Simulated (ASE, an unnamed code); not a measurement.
# Localised basis functions on C(110) slab, H on the bottom face, stepped (81 atoms)

Wanted: errors and times of a linear-scaling basis for C(110) slab, H on the bottom face, stepped (81 atoms). A setting counts as converged where the r.m.s. difference of forces stays under 1 % of the r.m.s. force.

Main program and level: unnamed code; Kohn-Sham DFT, r2SCAN+D3(BJ), PAW (set soft_2), plane waves.

### Step 1. Starting point

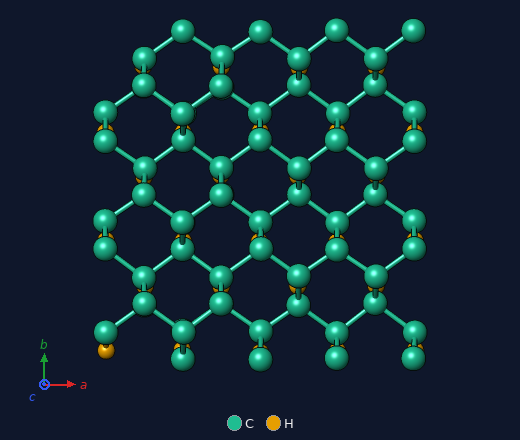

The cell as given, from above (carbon teal, hydrogen orange). Some periodic images of atoms are drawn too.

The cell holds 81 atoms: 57 C and 24 H. Cell: a = 10.089 Å, b = 10.701 Å, c = 13.412 Å, α = 90.0°, β = 90.0°, γ = 90.0°. It derives from C (diamond-structure). Diamond-structure C (a = 3.567 Å), (110) slab of 3 atomic planes, 4 x 3 surface cells, H on the broken bonds of the bottom face, 10 Å of vacuum; the top repeat layer removed from part of the cell (two steps); displaced by a Gaussian of 0.02 Å. Regions: slab, 57 atoms (57 C); hydrogen, 24 atoms (24 H). Vacuum lies along c.

Limits known from the start: Beside vacuum, support functions can miss their usual error bounds without a warning. The main run has no spin polarisation, so any moments at edges, vacancies or dangling bonds can't form in it. Only the Γ point is sampled, in a cell whose shortest periodic width is 10 Å.

### Step 2. Plane-wave single point

The first run fixes the reference, at a cutoff of 500 eV.

Input file input.yaml:

```yaml
crystal:
  lattice:
    - [10.089, 0.0, 0.0]
    - [0.0, 10.701, 0.0]
    - [0.0, 0.0, 13.41223]
  atoms:
    - { symbol: C, position: [0.87196, 0.17091, 0.44021] }
    - { symbol: C, position: [0.00066, 0.08152, 0.43876] }
    - { symbol: C, position: [0.99597, 0.00215, 0.53338] }
    - { symbol: C, position: [0.87532, 0.25287, 0.53375] }
    - { symbol: C, position: [0.12518, 0.16563, 0.43731] }
    - { symbol: C, position: [0.25001, 0.08638, 0.43884] }
    - { symbol: C, position: [0.24995, 0.00031, 0.53144] }
    - { symbol: C, position: [0.12378, 0.24838, 0.53225] }
    - { symbol: C, position: [0.12532, 0.16914, 0.62735] }
    - { symbol: C, position: [0.25207, 0.08262, 0.62959] }
    - { symbol: C, position: [0.87239, 0.50211, 0.44017] }
    - { symbol: C, position: [0.99824, 0.42155, 0.44025] }
    - { symbol: C, position: [0.99865, 0.33671, 0.53259] }
    - { symbol: C, position: [0.87511, 0.58217, 0.53369] }
    - { symbol: C, position: [0.37383, 0.1692, 0.43829] }
    - { symbol: C, position: [0.50214, 0.08503, 0.44065] }
    - { symbol: C, position: [0.50106, 0.99864, 0.53336] }
    - { symbol: C, position: [0.37351, 0.24954, 0.53652] }
    - { symbol: C, position: [0.37325, 0.16906, 0.62717] }
    - { symbol: C, position: [0.12288, 0.5008, 0.44093] }
    - { symbol: C, position: [0.24983, 0.41706, 0.43963] }
    - { symbol: C, position: [0.24867, 0.33538, 0.52908] }
    - { symbol: C, position: [0.12724, 0.5826, 0.53274] }
    - { symbol: C, position: [0.12348, 0.50076, 0.62662] }
    - { symbol: C, position: [0.24795, 0.41811, 0.6304] }
    - { symbol: C, position: [0.87198, 0.83653, 0.43796] }
    - { symbol: C, position: [0.99937, 0.7533, 0.4385] }
    - { symbol: C, position: [0.9993, 0.66456, 0.53303] }
    - { symbol: C, position: [0.87422, 0.91702, 0.53114] }
    - { symbol: C, position: [0.62386, 0.16447, 0.44155] }
    - { symbol: C, position: [0.74842, 0.07991, 0.43873] }
    - { symbol: C, position: [0.74767, 0.0031, 0.53344] }
    - { symbol: C, position: [0.62476, 0.25394, 0.53219] }
    - { symbol: C, position: [0.3758, 0.50166, 0.43997] }
    - { symbol: C, position: [0.50101, 0.41823, 0.43957] }
    - { symbol: C, position: [0.50301, 0.33611, 0.53415] }
    - { symbol: C, position: [0.3743, 0.58414, 0.53348] }
    - { symbol: C, position: [0.37344, 0.50008, 0.62788] }
    - { symbol: C, position: [0.12251, 0.83363, 0.44134] }
    - { symbol: C, position: [0.25414, 0.75023, 0.43849] }
    - { symbol: C, position: [0.25113, 0.66776, 0.53404] }
    - { symbol: C, position: [0.12515, 0.91718, 0.53169] }
    - { symbol: C, position: [0.12382, 0.83528, 0.62394] }
    - { symbol: C, position: [0.24876, 0.74914, 0.62884] }
    - { symbol: C, position: [0.62577, 0.50209, 0.43814] }
    - { symbol: C, position: [0.74973, 0.41639, 0.43878] }
    - { symbol: C, position: [0.74858, 0.33367, 0.53219] }
    - { symbol: C, position: [0.62613, 0.58238, 0.53021] }
    - { symbol: C, position: [0.37588, 0.82844, 0.43687] }
    - { symbol: C, position: [0.4988, 0.75014, 0.43728] }
    - { symbol: C, position: [0.49942, 0.66914, 0.53373] }
    - { symbol: C, position: [0.37763, 0.92252, 0.53143] }
    - { symbol: C, position: [0.37302, 0.8332, 0.62651] }
    - { symbol: C, position: [0.62483, 0.83623, 0.44015] }
    - { symbol: C, position: [0.75148, 0.75012, 0.4395] }
    - { symbol: C, position: [0.74771, 0.66789, 0.53342] }
    - { symbol: C, position: [0.62573, 0.91646, 0.53407] }
    - { symbol: H, position: [0.87521, 0.22488, 0.37362] }
    - { symbol: H, position: [0.0017, 0.0263, 0.37203] }
    - { symbol: H, position: [0.12744, 0.22322, 0.37175] }
    - { symbol: H, position: [0.24755, 0.02828, 0.37407] }
    - { symbol: H, position: [0.87669, 0.56172, 0.37168] }
    - { symbol: H, position: [0.0009, 0.36115, 0.37184] }
    - { symbol: H, position: [0.37393, 0.22108, 0.36931] }
    - { symbol: H, position: [0.50052, 0.01948, 0.37401] }
    - { symbol: H, position: [0.12417, 0.55703, 0.37385] }
    - { symbol: H, position: [0.25087, 0.35962, 0.37233] }
    - { symbol: H, position: [0.87586, 0.89006, 0.37205] }
    - { symbol: H, position: [0.99957, 0.69077, 0.37144] }
    - { symbol: H, position: [0.62153, 0.2247, 0.3704] }
    - { symbol: H, position: [0.75007, 0.02374, 0.37377] }
    - { symbol: H, position: [0.37246, 0.56152, 0.37359] }
    - { symbol: H, position: [0.49738, 0.3575, 0.37311] }
    - { symbol: H, position: [0.12162, 0.89514, 0.37286] }
    - { symbol: H, position: [0.25054, 0.69049, 0.37095] }
    - { symbol: H, position: [0.62165, 0.55935, 0.37634] }
    - { symbol: H, position: [0.74811, 0.3561, 0.37415] }
    - { symbol: H, position: [0.37439, 0.8925, 0.37335] }
    - { symbol: H, position: [0.50004, 0.69371, 0.37156] }
    - { symbol: H, position: [0.62602, 0.88936, 0.37453] }
    - { symbol: H, position: [0.74916, 0.69282, 0.37122] }
kpoints:
  mp_grid: { grid: [1, 1, 1] }
hamiltonian:
  xc: r2scan
  dispersion: d3bj
scf:
  occupations: { method: gaussian, width: 0.025 }
output:
  forces: true
  populations: true
  dos:
    method: { smearing: { sigma: 0.08 } }
    de: 0.1
    projected:
      site_lists:
        C: [C]
        H: [H]
        slab: [0, 1, 2, 3, 4, 5, 6, 7, 8, 9, 10, 11, 12, 13, 14, 15, 16, 17, 18, 19, 20, 21, 22, 23, 24, 25, 26, 27, 28, 29, 30, 31, 32, 33, 34, 35, 36, 37, 38, 39, 40, 41, 42, 43, 44, 45, 46, 47, 48, 49, 50, 51, 52, 53, 54, 55, 56]
        hydrogen: [57, 58, 59, 60, 61, 62, 63, 64, 65, 66, 67, 68, 69, 70, 71, 72, 73, 74, 75, 76, 77, 78, 79, 80]
  eigenvalues: true
  write_density: true
  write_potential: true
  volumetric_format: npy
```

Command:

```bash
dft run input.yaml --threads 8 --pin off --max-ram 15872MiB --backend cpu --events-out ev --progress --plain --runs-dir out
```

The log of the run:

```text
Warning: the engine holds no damping parameters fitted to this dispersion correction and functional, so the run takes those fitted to r2scan beside the three-body term, which d3bj leaves out (hamiltonian.dispersion, under Limitations)
Engine: dft, aarch64-unknown-linux-gnu
Pseudopotentials: kind: paw
Pseudopotential: C, paw, valence charge 4, recommended cutoff 500 eV (meta_gga), C.paw
Pseudopotential: H, paw, valence charge 1, recommended cutoff 500 eV (meta_gga), H.paw
[... 6 lines on functional and potentials left out ...]
Crystal: 81 atoms, lattice volume = 1448.016 Å³
Basis set: ecut = 500 eV, 36759 PW (Γ), exchange–correlation on 300×320×400 points (64 copies of the dense FFT grid, shifted against one another)
Bands: 207, of which v1, the nominal top of the filled ones, is band 126 counted from 1 (125 counted from 0)
Symmetry: 1 space group operations
Space group: P1 (ITA 1), of the structure as read, at distance tolerance 1.1e-4 Å
k-points: 1
[... 6 lines on functional and potentials left out ...]
Initial density: superposition of atomic densities (neutral atoms: chi_scale 0, normalization atom), corrected by the library's trained network
Initial wavefunctions: pseudopotential atomic-orbital guess
Functional: x = r2scan, c = r2scan; τ floored in thin density (d = 2e-4 eV/Å³)
SCF iter   1: F=—  HF=-14672.333673 eV  |F-HF|=—  |Δ(HF+E_count)|=         —  Δρ=1.61e-2  dr2=1.41e1  dr2_τ=8.39e0  ethr=1.77e-3  ⟨swp⟩=8.0  Hψ=1111  notcnv=0  defer=58
preconditioner: auto → Resta (q_TF=auto, 2.039 Å⁻¹)  ε∞=2.1  [insulator: Δε(μ)=0.403 eV  Ē_g=14.811 eV  σ=0.025 eV  W_gap=1.00  n_scr=216 (ndim 8)  ℏωp=15.5 eV  f_vac=0.572  D(μ)=0.00/eV (n_scr^D=0)  ε∞_Penn≈2.1  vacuum switching on, ρ_ref=1.6e-2 e/Å³]
SCF iter   2: F=—  HF=-14676.698958 eV  |F-HF|=—  |Δ(HF+E_count)|=    4.37e0  Δρ=4.16e-2  dr2=9.68e1  dr2_τ=2.16e0  ethr=1.77e-3  ⟨swp⟩=3.0  Hψ=340  notcnv=0  defer=72  recentre
preconditioner: auto → LDOS  [insulator: Δε(μ)=0.049 eV  Ē_g=15.009 eV  σ=0.025 eV  W_gap=0.84  n_scr=216 (ndim 8)  ℏωp=15.5 eV  f_vac=0.575  D(μ)=34.16/eV (n_scr^D=224)  ε∞_Penn≈2.1  β→1.0]
SCF iter   3: F=—  HF=-14671.599622 eV  |F-HF|=—  |Δ(HF+E_count)|=    5.10e0  Δρ=1.05e-2  dr2=5.24e0  dr2_τ=2.60e-2  ethr=1.77e-3  ⟨swp⟩=2.0  Hψ=308  notcnv=0  defer=73
SCF iter   4: F=—  HF=-14670.887196 eV  |F-HF|=—  |Δ(HF+E_count)|=   7.12e-1  Δρ=2.81e-3  dr2=2.78e-1  dr2_τ=1.95e-2  ethr=1.77e-3  ⟨swp⟩=2.0  Hψ=247  notcnv=0  defer=73
SCF iter   5: F=—  HF=-14670.863956 eV  |F-HF|=—  |Δ(HF+E_count)|=   2.32e-2  Δρ=1.44e-3  dr2=6.90e-2  dr2_τ=5.25e-3  ethr=1.10e-4  ⟨swp⟩=2.0  Hψ=231  notcnv=0  defer=73
SCF iter   6: F=—  HF=-14670.863075 eV  |F-HF|=—  |Δ(HF+E_count)|=   8.81e-4  Δρ=4.63e-4  dr2=5.71e-3  dr2_τ=2.49e-4  ethr=2.74e-5  ⟨swp⟩=2.0  Hψ=152  notcnv=0  defer=73
SCF iter   7: F=—  HF=-14670.863392 eV  |F-HF|=—  |Δ(HF+E_count)|=   3.17e-4  Δρ=2.19e-4  dr2=1.56e-3  dr2_τ=7.82e-5  ethr=2.27e-6  ⟨swp⟩=2.0  Hψ=239  notcnv=0  defer=73
SCF iter   8: F=—  HF=-14670.863403 eV  |F-HF|=—  |Δ(HF+E_count)|=   1.10e-5  Δρ=6.75e-5  dr2=1.07e-4  dr2_τ=5.74e-6  ethr=6.19e-7  ⟨swp⟩=2.0  Hψ=141  notcnv=0  defer=73
SCF iter   9: F=—  HF=-14670.863425 eV  |F-HF|=—  |Δ(HF+E_count)|=   2.14e-5  Δρ=2.53e-5  dr2=1.52e-5  dr2_τ=1.54e-6  ethr=4.26e-8  ⟨swp⟩=2.0  Hψ=240  notcnv=0  defer=73
SCF iter  10: F=—  HF=-14670.862598 eV  |F-HF|=—  |Δ(HF+E_count)|=   8.27e-4  Δρ=7.35e-6  dr2=9.30e-7  dr2_τ=1.09e-7  ethr=6.04e-9  ⟨swp⟩=3.0  Hψ=347  notcnv=0  defer=73
SCF iter  11: F=—  HF=-14670.862599 eV  |F-HF|=—  |Δ(HF+E_count)|=   8.39e-7  Δρ=2.91e-6  dr2=2.33e-7  dr2_τ=1.56e-8  ethr=3.69e-10  ⟨swp⟩=2.0  Hψ=214  notcnv=0  defer=73
SCF iter  12: F=-14670.862599 eV  HF=-14670.862599 eV  |F-HF|=9.16e-9  |Δ(HF+E_count)|=   1.06e-7  Δρ=9.90e-7  dr2=1.76e-8  dr2_τ=2.06e-9  ethr=3.97e-11  ⟨swp⟩=30.0  Hψ=2398  notcnv=0
SCF 1 converged in 12 iterations: F = -14670.862599 eV  dr2 = 1.76e-8
  greatest PAW one-centre occupation: 0.684 electrons in one spin orbital (limit 2), on the C atom at site 42 (counted from 0), in its partial waves of l = 0
WARN: The output density's exchange-correlation potential varies sharply where the density is thin. Do not read a vacuum level from v_tot or v_xc, or from such a field of the output density. On a cell that repeats whose density bears no net charge and no dipole along the vacuum's axis use v_es (v_loc + v_h of the components); [...]
SCF converged after 12 iterations
Free energy (F): -14670.862599 eV
Harris-Foulkes:  -14670.862599 eV  (|F-HF|=9.16e-9)
Internal energy: -14670.862599 eV  (E = F + TS)
E sigma→0 (E₀):  -14670.862599 eV
Fermi energy:    -0.459200 eV
--- Per-component energies (eV) ---
  E_band       = -2276.548218
  E_kinetic    = 5391.752956
  E_local      = -68678.218538  (includes V_loc(G=0)·N_el)
  E_nonlocal   = 1540.279443
  E_hartree    = 31806.664772
  E_xc         = -2878.477914
  E_vxc        = -3988.156799  (∫ρ·V_xc dr)
  E_paw        = -5741.636976  (= ΣΔE_a)
  E_vpaw       = -375.260509  (= ΣTr[D̂ρ^β])
  E_aug_tail   = -0.012198  (compensation charges beyond the density's cutoff)
  E_vtau       = 219.730674  (kinetic-family band-sum trace: ∫τ·v_τ [+ j·A + Jᵃ·Aᵃ] dr)
  E_ewald      = 23893.243347
  E_disp       = -3.045387  (pairwise vdW)
  E_core_change = -1.412103  (= ΣΔE_core)
  E_smearing   = -0.000000  (= −TS)
  E_closure    = -0.000000  (closes the sum)
  Σ components = -14670.862599   (vs F -14670.862599, Δ=0.00e0)
--- Forces (eV/Å), atoms counted from 1 ---
  atom   1  C      0.86992594    -4.60754806     1.85469478
  atom   2  C     -1.19418502     3.23459403     1.85092983
  atom   3  C      1.50879598    -2.49917795    -1.60201892
  atom   4  C     -0.57793310     4.47856165    -1.52017447
  atom   5  C     -0.42579654    -1.24910880     1.27255900
  atom   6  C      0.02198475     1.12110223     1.10505722
  atom   7  C      0.32137074    -0.87908346     1.54193004
  atom   8  C     -0.88719468     1.92368933     0.89298535
  atom   9  C      2.65790234    -3.20656657    -0.88440582
  atom  10  C     -0.35531496     5.55242163    -3.49584161
  atom  11  C      0.63516242    -2.51384505     0.64049358
  atom  12  C     -0.23408885     0.10553320     0.69373594
  atom  13  C      0.57990346    -2.67340051    -0.95812143
  atom  14  C     -0.31451581     5.27038839    -1.23472214
[...]
atom  80  H      0.06588731     1.14353104    -1.33195335
  atom  81  H      0.04806820     0.13288225     0.07480809
  max |Σ_I F_I| component: 6.94e-5 eV/Å
--- Band table (eV) ---
  k-point 0: bands = ["-21.1017", "-20.1523", "-20.0695", "-19.8678", [... 191 levels ...], "8.4070", "8.4619", "8.5399", "8.5718", "8.6476", "8.7447", "8.7929", "8.8250", "8.8460", "8.8908", "8.9007", "8.9535"]
--- Löwdin populations: 81 sites ---
  site symbol       q [e]
     0      C      4.0895
     1      C      4.1025
     2      C      4.0122
[...]
80      H      0.8659
  spilling = 0.008312 (of n_electrons = 252.000000)
```

Run time: 24 s. Hardware: 8 threads of Arm Neoverse V1, shared host; peak memory 3.3 GiB.

In the SCF lines HF is the Harris–Foulkes energy and dr2 the Hartree energy of the density residual, in eV; the loop may stop once dr2 is under the threshold and the program's other checks hold. Hψ counts applications of the Hamiltonian.

The program notes that the exchange-correlation potential is rough where the density is thin. Further notices: dispersion damping borrowed.

The run gave:

- free energy: -14670.8626 eV
- free energy per atom: -181.1218 eV/atom
- SCF cycles: 12
- r.m.s. force component: 1.866 eV/Å
- longest force: 6.674 eV/Å
- Fermi energy: -0.4592 eV
- gap (highest filled to lowest empty level): 0.3149 eV
- spilling of the projection: 0.008312

Neighbours are counted within 1.85 Å (C-C), 1.34 Å (C-H).

Length of the force by element and coordination:

```
element  coordination  atoms  mean length of the force (eV/Å)  spread  least  most
      C           all     57                             3.47    1.54  0.740  6.67
      C             2      6                             4.36   0.216   4.11  4.74
      C             3     18                             4.48    1.47   1.84  6.67
      C             4     33                             2.76    1.31  0.740  5.52
      H           all     24                            0.867   0.510  0.160  2.43
```

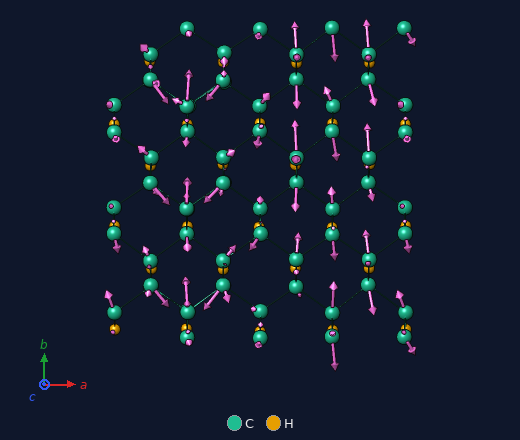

Forces as arrows; the longest in the cell is 6.67 eV/Å. Some periodic images of atoms are drawn too.

Löwdin charges by element and coordination (they lack the spilled electrons, 0.026 e an atom on average):

```
element  coordination  atoms  mean charge (e)  spread    least     most
      C           all     57           -0.028   0.063   -0.117   0.0919
      C             2      6           -0.046  0.0076  -0.0577  -0.0336
      C             3     18            0.018  0.0273  -0.0205   0.0649
      C             4     33          -0.0498  0.0689   -0.117   0.0919
      H           all     24            0.154  0.0141    0.127    0.181
```

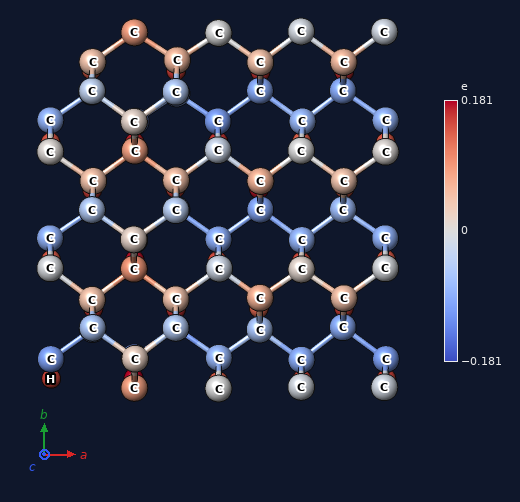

Atoms coloured by Löwdin charge. Some periodic images of atoms are drawn too.

By region:

```
  region  atoms  mean length of the force (eV/Å)
    slab     57                             3.47
hydrogen     24                            0.867
```

Density of states as counts of states in windows of 1 eV (from the Fermi level), total and the larger projections:

```
from (eV)  to (eV)  total  slab   C p  C s  H s  hydrogen
      -10       -9    7.0   6.1   4.7  1.4  0.8       0.8
       -9       -8   19.6  17.3  14.7  2.6  2.1       2.1
       -8       -7   17.1  14.7  13.2  1.6  2.2       2.2
       -7       -6   24.4  22.1  19.9  2.1  2.2       2.2
       -6       -5   20.9  18.5  17.4  1.1  2.2       2.2
       -5       -4   23.0  21.1  20.3  0.8  1.8       1.8
       -4       -3   11.9  10.9  10.6  0.4  0.9       0.9
       -3       -2    7.3   7.1   6.8  0.4  0.1       0.1
       -2       -1   10.1   9.5   8.8  0.7  0.5       0.5
       -1        0   18.7  17.8  16.0  1.8  0.6       0.6
        0        1   14.4  13.8  11.9  1.9  0.5       0.5
        1        2    3.8   3.6   3.0  0.6  0.2       0.2
        2        3   11.8  11.2  10.1  1.1  0.4       0.4
        3        4    3.0   0.9   0.6  0.3  0.7       0.7
        4        5    6.9   1.9   1.1  0.8  1.8       1.8
```

The curve was stored every 0.100 eV, coarse against its broadening of 0.08 eV, so these counts are rough.

Between -21 and -10 eV lie 92 more states.

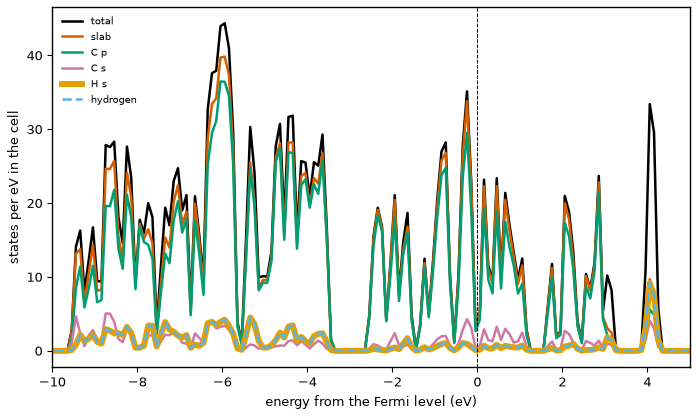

Total and projected density of states, with the broadening of the input.

The levels nearest the highest filled one (over half full), pooled over k-points and spins:

```
level less the highest filled one (eV)  occupation
                                -0.545           2
                                -0.233           2
                                -0.145           2
                                -0.115           2
                               -0.0405           2
                                     0           2
                                 0.315           0
                                 0.350           0
                                 0.587           0
                                 0.632           0
                                 0.828           0
                                 0.868           0
```

Planar average of the electrostatic potential energy along the normal, with the Fermi level as zero, after a running mean with a triangular window 4 Å wide at its base:

```
height (Å)  potential energy (eV)
       0.0                   4.79
       0.5                   4.57
       1.1                   4.35
       1.6                   4.13
       2.1                   3.89
       2.7                   3.60
       3.2                   3.02
       3.8                   1.85
       4.3                  -0.31
       4.8                  -3.01
       5.4                  -6.03
       5.9                  -8.50
       6.4                  -9.17
       6.8                  -8.94
       7.4                  -7.23
       7.9                  -4.13
       8.4                  -1.19
       9.0                   1.70
       9.5                   3.89
      10.1                   5.03
      10.6                   5.61
      11.1                   5.67
      11.7                   5.50
      12.2                   5.29
      12.7                   5.07
      13.3                   4.85
```

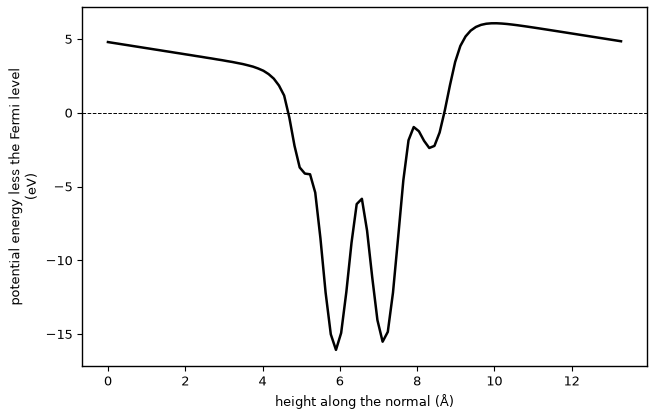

Planar average of the electrostatic potential energy; the dashed line is the Fermi level.

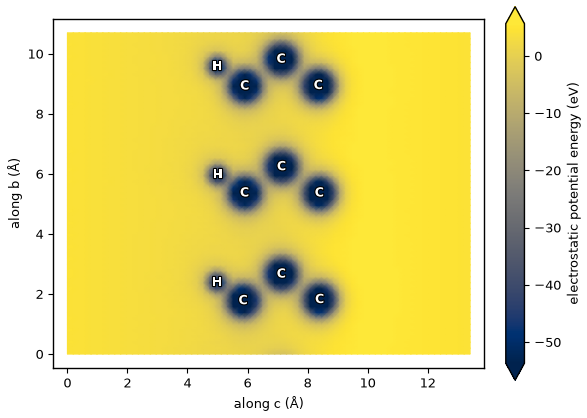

Electrostatic potential energy in the cb plane at fractional x = 0.122, with atoms of C and H within 0.2 Å of it. With pseudopotentials it is smooth inside the atoms' cores, unlike the true potential.

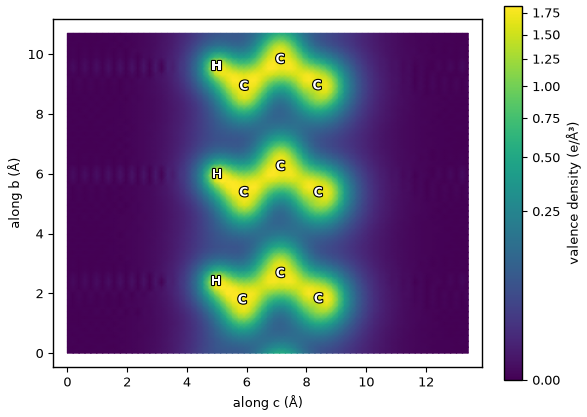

Valence density in the cb plane at fractional x = 0.122, with atoms of C and H within 0.2 Å of it. It is the smooth field of the valence electrons, not physical close to the nuclei. The colour scale is stretched toward low values.

Mean Löwdin charges: C -0.03, H +0.15 e (they miss 0.83 % of the electrons, so they add up to more than the cell's charge). Charges this small depend on the projection, at times even in sign. Within 0.4 eV of the Fermi level the largest share is C p (85 % of the projected weight). The potential slopes across the vacuum by 0.41 eV/Å: the slab bears a dipole, and with periodic images along the normal there is no flat vacuum level to read.

(Continued in part 2 of 2.)

[Logs are printed without paths, hosts, clocks, repeated set-up lines and the standing remarks that a program may print on its own settings, such as how far it seeks lower states.]

[Hosts, paths, dates, database ids (printed as entryN), source tags and the programs' standing remarks are cut or masked in the printed files.]
